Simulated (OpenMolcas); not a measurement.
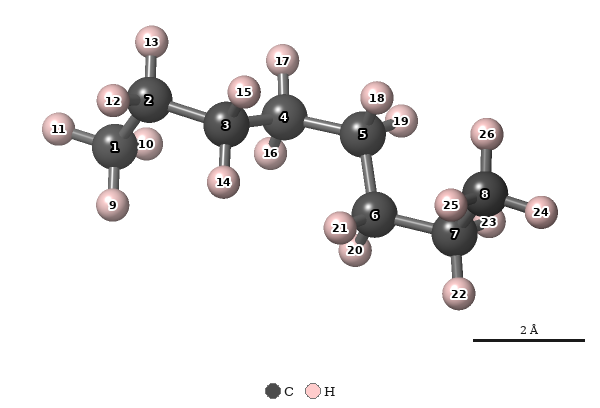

**Figure 1.** The structure as given in the input (ball-and-stick view, seen at a tilt; atoms are numbered from 1 in the order of the input).

**C8H18 (charge +1): single-point calculation (part 1 of 3)**

- system: C8H18, charge +1, multiplicity 2
- method: CASPT2/ANO-XS-VDZ (OpenMolcas 26.06)

The run did not end well. The geometry is that of the parent species in another charge or spin state. The geometry comes from this level: PBE0-D4/def2-TZVP.

Output
```
--- Start Module: gateway ---

                                              &GATEWAY

                       available to each process: 1.9 GB of memory, 1 thread

++    Symmetry information:
      ---------------------

                    Character Table for C1

                             E
                    a        1  x, y, xy, Rz, z, xz, Ry, yz, Rx, I
--

++    Basis set information:
      ----------------------

      Basis set label: C.ANO-XS...3S2P.

      Electronic valence basis set:
      ------------------
      Associated Effective Charge   6.000000 au
      Associated Actual Charge      6.000000 au
      Nuclear Model: Finite nucleus - Gaussian distribution
        Gaussian exponent, Xi/bohr**(-2):  6.80775E+08

      Shell  nPrim  nBasis  Cartesian Spherical Contaminant
         s       8       3        X
         p       4       2        X

      Basis set label: H.ANO-XS...2S.

      Electronic valence basis set:
      ------------------
      Associated Effective Charge   1.000000 au
      Associated Actual Charge      1.000000 au
      Nuclear Model: Finite nucleus - Gaussian distribution
        Gaussian exponent, Xi/bohr**(-2):  2.12482E+09

      Shell  nPrim  nBasis  Cartesian Spherical Contaminant
         s       4       2        X
--

++    Molecular structure info:
      -------------------------

                    ************************************************
                    **** Cartesian Coordinates / bohr, angstrom ****
                    ************************************************

     Center  Label                x              y              z                     x              y              z
        1      C1              -5.900292       3.403586      -1.330556             -3.122300       1.801100      -0.704100
        2      C2              -3.493537       4.540823      -0.249633             -1.848700       2.402900      -0.132100
        3      C3              -1.482490       2.595728       0.427834             -0.784500       1.373600       0.226400
        4      C4              -0.427078       1.163126      -1.831901             -0.226000       0.615500      -0.969400
        5      C5               1.770862      -0.580902      -1.190150              0.937100      -0.307400      -0.629800
        6      C6               1.059380      -2.777519       0.524966              0.560600      -1.469800       0.277800
        7      C7               3.183055      -4.674993       0.945430              1.684400      -2.473900       0.500300
        8      C8               5.443167      -3.603141       2.358945              2.880400      -1.906700       1.248300
        9      H9              -6.715709       2.022952      -0.024755             -3.553800       1.070500      -0.013100
       10      H10             -5.556740       2.437936      -3.122583             -2.940500       1.290100      -1.652400
       11      H11             -7.325523       4.856785      -1.675809             -3.876500       2.570100      -0.886800
       12      H12             -3.963890       5.632329       1.444507             -2.097600       2.980500       0.764400
       13      H13             -2.700041       5.896134      -1.601732             -1.428800       3.120100      -0.847600
       14      H14             -2.276364       1.262715       1.800153             -1.204600       0.668200       0.952600
       15      H15              0.082959       3.550606       1.394051              0.043900       1.878900       0.737700
       16      H16             -1.927332       0.050456      -2.726686             -1.019900       0.026700      -1.442900
       17      H17              0.194831       2.537902      -3.252786              0.103100       1.343000      -1.721300
       18      H18              3.281320       0.536115      -0.318041              1.736400       0.283700      -0.168300
       19      H19              2.561524      -1.344729      -2.947028              1.355500      -0.711600      -1.559500
       20      H20             -0.569563      -3.758287      -0.299711             -0.301400      -1.988800      -0.158600
       21      H21              0.428212      -2.061691       2.363103              0.226600      -1.091000       1.250500
       22      H22              2.434156      -6.292599       1.996685              1.288100      -3.329900       1.056600
       23      H23              3.801940      -5.419546      -0.886659              2.011900      -2.867900      -0.469200
       24      H24              6.860840      -5.060120       2.718560              3.630600      -2.677700       1.438600
       25      H25              4.869068      -2.822306       4.185554              2.576600      -1.493500       2.214900
       26      H26              6.366676      -2.091738       1.298431              3.369100      -1.106900       0.687100

                    *************************************************
                    **** InterNuclear Distances / bohr, angstrom ****
                    *************************************************

     Atom centers         bohr        angstrom
   10 H10       1 C1      2.064430        1.092449
   24 H24       8 C8
   26 H26       8 C8
   11 H11       1 C1      2.064527        1.092501
   25 H25       8 C8      2.067799        1.094232
    9 H9        1 C1      2.067890        1.094280
   12 H12       2 C2      2.069452        1.095107
   22 H22       7 C7
   16 H16       4 C4      2.071096        1.095977
   21 H21       6 C6
   18 H18       5 C5      2.071179        1.096021
   14 H14       3 C3      2.071333        1.096102
   23 H23       7 C7      2.072180        1.096550
   13 H13       2 C2      2.072360        1.096646
   19 H19       5 C5      2.072486        1.096712
   20 H20       6 C6      2.072548        1.096745
   17 H17       4 C4      2.072605        1.096776
   15 H15       3 C3      2.072679        1.096815
    2 C2        1 C1      2.873008        1.520330
    8 C8        7 C7      2.873152        1.520406
    4 C4        3 C3      2.876220        1.522030
    6 C6        5 C5      2.876275        1.522059
    5 C5        4 C4      2.878267        1.523113
    3 C3        2 C2      2.878657        1.523320
    7 C7        6 C6      2.878748        1.523368
   13 H13      12 H12     3.308546        1.750807
   23 H23      22 H22     3.308584        1.750827
   21 H21      20 H20     3.311279        1.752253
   15 H15      14 H14     3.311461        1.752349
   19 H19      18 H18     3.311685        1.752468
   17 H17      16 H16     3.311759        1.752507
   26 H26      24 H24     3.327500        1.760837
   11 H11      10 H10     3.327549        1.760863
   10 H10       9 H9      3.333461        1.763991
   26 H26      25 H25
   25 H25      24 H24     3.335721        1.765188
   11 H11       9 H9      3.335935        1.765301
   17 H17       3 C3      4.045208        2.140632
   19 H19       6 C6      4.045252        2.140655
   20 H20       5 C5      4.045523        2.140798
   15 H15       4 C4      4.045610        2.140845
   22 H22       6 C6      4.051142        2.143772
   12 H12       3 C3      4.051162        2.143782
   12 H12       1 C1      4.051904        2.144175
   22 H22       8 C8      4.051983        2.144217
   21 H21       7 C7      4.053184        2.144853
   14 H14       2 C2      4.053285        2.144906
   16 H16       5 C5      4.054158        2.145368
   18 H18       4 C4      4.054274        2.145429
   19 H19       4 C4      4.057658        2.147220
   17 H17       5 C5      4.057743        2.147265
   20 H20       7 C7      4.058678        2.147760
   15 H15       2 C2      4.058762        2.147804
   13 H13       3 C3      4.061312        2.149153
   23 H23       6 C6      4.061357        2.149178
   23 H23       8 C8      4.065329        2.151280
   13 H13       1 C1      4.065457        2.151347
   21 H21       5 C5      4.076892        2.157398
   14 H14       4 C4      4.076958        2.157433
   16 H16       3 C3      4.077657        2.157803
   18 H18       6 C6      4.077726        2.157840
    9 H9        2 C2      4.095441        2.167214
   25 H25       7 C7      4.095546        2.167270
   11 H11       2 C2      4.100967        2.170138
   24 H24       7 C7      4.101026        2.170170
   10 H10       2 C2      4.114947        2.177536
   26 H26       7 C7      4.115005        2.177567
   21 H21      14 H14     4.322421        2.287326
   16 H16      10 H10     4.362270        2.308414
   26 H26      18 H18     4.363257        2.308936
   15 H15      12 H12     4.551164        2.408372
   22 H22      20 H20     4.551758        2.408686
   19 H19      17 H17     4.557362        2.411652
   24 H24      22 H22     4.651412        2.461421
   12 H12      11 H11     4.651712        2.461580
   22 H22      21 H21     4.696664        2.485368
   14 H14      12 H12     4.697632        2.485880
   21 H21      18 H18     4.698655        2.486421
   16 H16      14 H14     4.699326        2.486776
   19 H19      16 H16     4.705838        2.490222
   18 H18      17 H17     4.705985        2.490300
   23 H23      20 H20     4.713208        2.494122
   15 H15      13 H13     4.713948        2.494514
   20 H20      16 H16     4.715959        2.495578
   18 H18      15 H15     4.716771        2.496008
   17 H17      13 H13     4.731171        2.503628
   23 H23      19 H19     4.731583        2.503846
   26 H26      23 H23     4.735694        2.506021
   13 H13      10 H10     4.736334        2.506360
   13 H13      11 H11     4.741395        2.509038
   24 H24      23 H23     4.741694        2.509196
   17 H17      15 H15     4.757223        2.517414
   20 H20      19 H19     4.757863        2.517753
   12 H12       9 H9      4.770623        2.524505
   25 H25      22 H22     4.771046        2.524729
    3 C3        1 C1      4.823022        2.552233
    8 C8        6 C6      4.823144        2.552298
    5 C5        3 C3      4.826289        2.553962
    6 C6        4 C4
    4 C4        2 C2      4.828620        2.555196
    7 C7        5 C5      4.828724        2.555251
   14 H14       9 H9      4.859633        2.571607
   25 H25      21 H21     4.860151        2.571881
   20 H20       4 C4      5.156377        2.728637
   15 H15       5 C5      5.157177        2.729060
   19 H19       7 C7      5.160251        2.730687
   17 H17       2 C2      5.160879        2.731020
   16 H16       6 C6      5.243199        2.774581
   18 H18       3 C3      5.243303        2.774636
   14 H14       1 C1      5.245715        2.775913
   21 H21       8 C8      5.246509        2.776333
   13 H13       4 C4      5.255540        2.781112
   23 H23       5 C5      5.256411        2.781573
   25 H25       6 C6      5.283525        2.795921
    9 H9        3 C3      5.283889        2.796114
   14 H14       5 C5      5.359186        2.835959
   21 H21       4 C4      5.359946        2.836361
   16 H16       2 C2      5.362107        2.837505
   18 H18       7 C7      5.362991        2.837972
   18 H18       8 C8      5.382683        2.848393
   16 H16       1 C1      5.383036        2.848580
   14 H14       6 C6      5.392290        2.853477
   21 H21       3 C3      5.393292        2.854007
   10 H10       3 C3      5.406466        2.860978
   26 H26       6 C6      5.407026        2.861275
   26 H26       5 C5      5.440328        2.878897
   10 H10       4 C4      5.440995        2.879251
--

            Nuclear Potential Energy            389.95023061 au

--- Stop Module: gateway /rc=_RC_ALL_IS_WELL_ ---

--- Start Module: seward ---

                                              &SEWARD

                       available to each process: 1.9 GB of memory, 1 thread

               SEWARD will generate:
                  Multipole Moment integrals up to order  2
                  Kinetic Energy integrals
                  Nuclear Attraction integrals (finite nuclei - Gaussian type)
                  One-Electron Hamiltonian integrals
                  Velocity integrals
                  Orbital angular momentum around (  0.0147   0.0064  -0.0332 )
                  Velocity quadrupole around (  0.0147   0.0064  -0.0332 )
                  RI decomposed two-electron repulsion integrals stored Cholesky style
                   - acCD auxiliary basis
                   - CD Threshold:   1.00E-04

                   Integrals are discarded if absolute value <: 1.00E-14
                   Integral cutoff threshold is set to       <: 1.00E-16

            Nuclear Potential Energy            389.95023061 au

      Basis set specifications :
      Symmetry species         a
      Basis functions          108

--- Stop Module: seward /rc=_RC_ALL_IS_WELL_ ---

--- Start Module: rasscf ---

                                              &RASSCF

                       available to each process: 1.9 GB of memory, 1 thread

      Header of the ONEINT file:
      --------------------------

      OrdInt status: non-squared

      Cartesian coordinates in angstrom:
      -----------------------------------------------------
      No.  Label        X            Y            Z
      -----------------------------------------------------
       1   C1        -3.12230000   1.80110000  -0.70410000
       2   C2        -1.84870000   2.40290000  -0.13210000
       3   C3        -0.78450000   1.37360000   0.22640000
       4   C4        -0.22600000   0.61550000  -0.96940000
       5   C5         0.93710000  -0.30740000  -0.62980000
       6   C6         0.56060000  -1.46980000   0.27780000
       7   C7         1.68440000  -2.47390000   0.50030000
       8   C8         2.88040000  -1.90670000   1.24830000
       9   H9        -3.55380000   1.07050000  -0.01310000
      10   H10       -2.94050000   1.29010000  -1.65240000
      11   H11       -3.87650000   2.57010000  -0.88680000
      12   H12       -2.09760000   2.98050000   0.76440000
      13   H13       -1.42880000   3.12010000  -0.84760000
      14   H14       -1.20460000   0.66820000   0.95260000
      15   H15        0.04390000   1.87890000   0.73770000
      16   H16       -1.01990000   0.02670000  -1.44290000
      17   H17        0.10310000   1.34300000  -1.72130000
      18   H18        1.73640000   0.28370000  -0.16830000
      19   H19        1.35550000  -0.71160000  -1.55950000
      20   H20       -0.30140000  -1.98880000  -0.15860000
      21   H21        0.22660000  -1.09100000   1.25050000
      22   H22        1.28810000  -3.32990000   1.05660000
      23   H23        2.01190000  -2.86790000  -0.46920000
      24   H24        3.63060000  -2.67770000   1.43860000
      25   H25        2.57660000  -1.49350000   2.21490000
      26   H26        3.36910000  -1.10690000   0.68710000
      -----------------------------------------------------
      Nuclear repulsion energy =  389.95023061

++    Wave function specifications:
      -----------------------------

      Number of closed shell electrons          62
      Number of electrons in active shells       3
      Max number of holes in RAS1 space          0
      Max nr of electrons in RAS3 space          0
      Number of inactive orbitals               31
      Number of active orbitals                  4
      Number of secondary orbitals              73
      Spin quantum number                      0.5
      State symmetry                             1
--

++    Orbital specifications:
      -----------------------

      Symmetry species                           1
                                                 a
      Frozen orbitals                            0
      Inactive orbitals                         31
      Active orbitals                            4
      RAS1 orbitals                              0
      RAS2 orbitals                              4
      RAS3 orbitals                              0
      Secondary orbitals                        73
      Deleted orbitals                           0
      Number of basis functions                108
--

++    CI expansion specifications:
      ----------------------------

      Number of CSFs                            20
      Number of determinants                    24
      Number of root(s) required                 1
      Root chosen for geometry opt.              1
      CI root used                               1

      highest root included in the CI            1
      max. size of the explicit Hamiltonian     20
--

++    Optimization specifications:
      ----------------------------

      RASSCF algorithm: LK RI/DF
      Maximum number of macro iterations       200
      Maximum number of SX iterations          100
      Threshold for RASSCF energy            1.000E-08
      Threshold for max MO rotation          1.000E-01
      Threshold for max BLB element          1.000E-04
      Level shift parameter                  5.000E-01
      Make Quasi-Newton update
--

      The MO-coefficients are taken from the file:
      step2.RasOrb
      Title: RASSCF average (pseudo-natural) orbitals

      Total molecular charge    1.00
```

The OpenMolcas run behind this (26 atoms in its input) lasted 49 s of wall time on one thread of Arm Neoverse V2. The command was `pymolcas step4.input > step4.log`. The host was shared, so the time is rough.
